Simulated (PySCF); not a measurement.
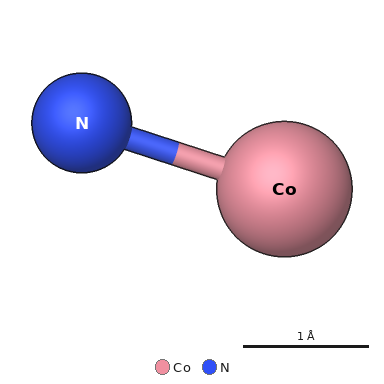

A diatomic species, drawn at its r2SCAN/def2-TZVPPD (UKS) bond length. State: charge +1, doublet. Singly occupied orbitals: π↑↑ δ↓. Program: PySCF 2.14.0; Co def2-TZVPPD, N def2-TZVPPD; non-relativistic.

Give the equilibrium distance, the harmonic wavenumber and the dissociation energy to ground-configuration atoms with HF/def2-TZVPPD (UHF); HSE06/def2-TZVPPD (UKS); MP2/def2-TZVPPD (UHF); PBE/def2-TZVPPD (UKS); PW91/def2-TZVPPD (UKS); r2SCAN/def2-TZVPPD (UKS).

The species is CoN(+).

```
                   level  r_e (Å)  ω_e (cm⁻¹)  D_e (eV)
    HF/def2-TZVPPD (UHF)    2.339         189      0.22
 HSE06/def2-TZVPPD (UKS)    1.790         477      1.11
   MP2/def2-TZVPPD (UHF)    1.976         288      0.55
   PBE/def2-TZVPPD (UKS)    1.653         673      2.07
  PW91/def2-TZVPPD (UKS)    1.654         670      2.08
r2SCAN/def2-TZVPPD (UKS)    1.725         566      1.58
```

The determinant isn't a pure spin state (⟨S²⟩ up to 2.75).
